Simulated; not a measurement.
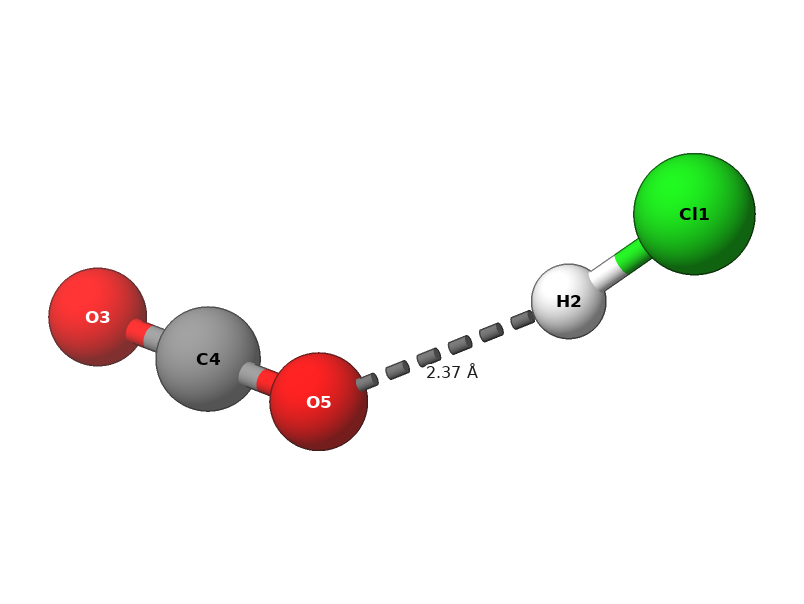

Two molecules or ions; the broken line marks their closest contact (measured against van der Waals radii). Geometry: a pair of rigid molecules at a changed separation. Program: an electronic-structure code.

> Which two species are they?

HCl and CO2 (`Cl.O=C=O`).

Give the counterpoise-corrected interaction energy (kJ/mol, monomers kept as in the pair) with RHF-CCSD(T) (frozen core)/def2-TZVPPD; PBE-D4/def2-TZVPPD; ωB97M-V/def2-TZVPPD; PBE0-D4/def2-TZVPPD; r2SCAN-D4/def2-TZVPPD; B3LYP-D4/def2-TZVPPD.

```
                                level  interaction energy (kJ/mol)
RHF-CCSD(T) (frozen core)/def2-TZVPPD                         −6.7
                   PBE-D4/def2-TZVPPD                         −7.8
                  ωB97M-V/def2-TZVPPD                         −6.8
                  PBE0-D4/def2-TZVPPD                         −7.5
                r2SCAN-D4/def2-TZVPPD                         −6.8
                 B3LYP-D4/def2-TZVPPD                         −7.4
```

Cost: 18 timed runs behind this (inputs of 2 to 5 atoms) took 1.1 to 45 s of wall time each (median 2.3 s), on 2 threads of Arm Neoverse V1. The hosts were shared, so the times are rough. The program was a development build.
